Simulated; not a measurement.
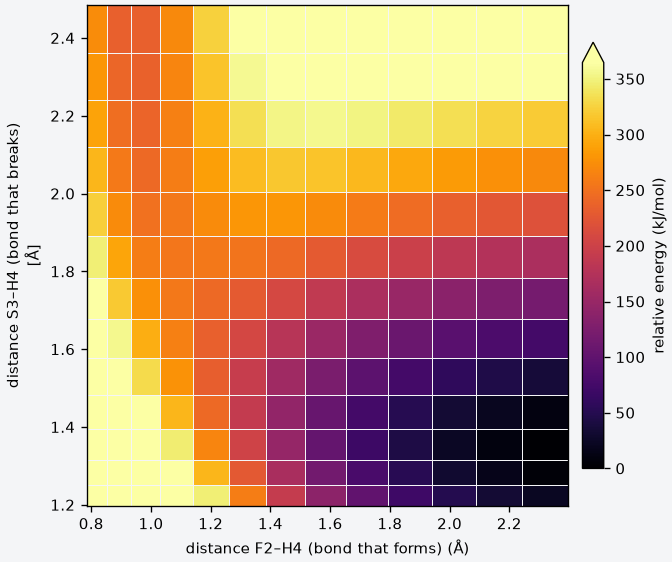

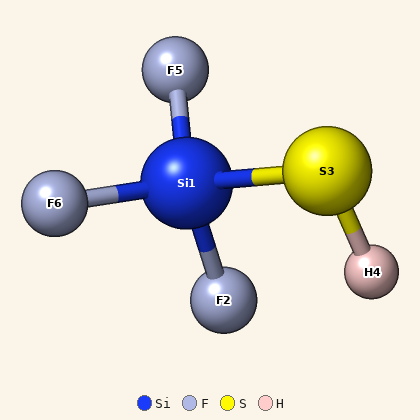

Energy landscape of the reacting system F₃HSSi (fragments F₃HSSi where the first distance is long, F₂SSi + FH where the second is long). 
- Coordinates scanned: (1) distance F2–H4 (bond that forms); (2) distance S3–H4 (bond that breaks).
- Relaxed at each point: all other coordinates.
- The scan uses a 13 × 13 grid.
- Points are written as (first, second).
- Energies are in kJ/mol, from the lowest grid point.
- Energies and slopes of some neighbouring points disagree (a jump in structure or state, or too coarse a mesh). The reference is spin-restricted, so regions where a bond is pulled apart into radicals lie too high.
- All numbers below come from an electronic-structure code, RHF/def2-SVP.

In the figure: one coloured cell a grid point, one colour for all values above the top of the scale. The second picture is the structure at the lowest point.

Where are the lowest and the highest points?

The lowest grid point is at (2.319 Å, 1.352 Å). It lies at the edge of the scanned range, so the true minimum may lie outside. The highest grid point, (0.819 Å, 1.224 Å), lies 799 kJ/mol above the lowest.

Each point was launched as `dft run input.yaml --threads 1 --pin off --max-ram 2560MiB --backend cpu --events-out ev --progress --plain --runs-dir out`. Time for the 169 points that were run: 14 min on 1 thread of Arm Neoverse V2, on a shared host.
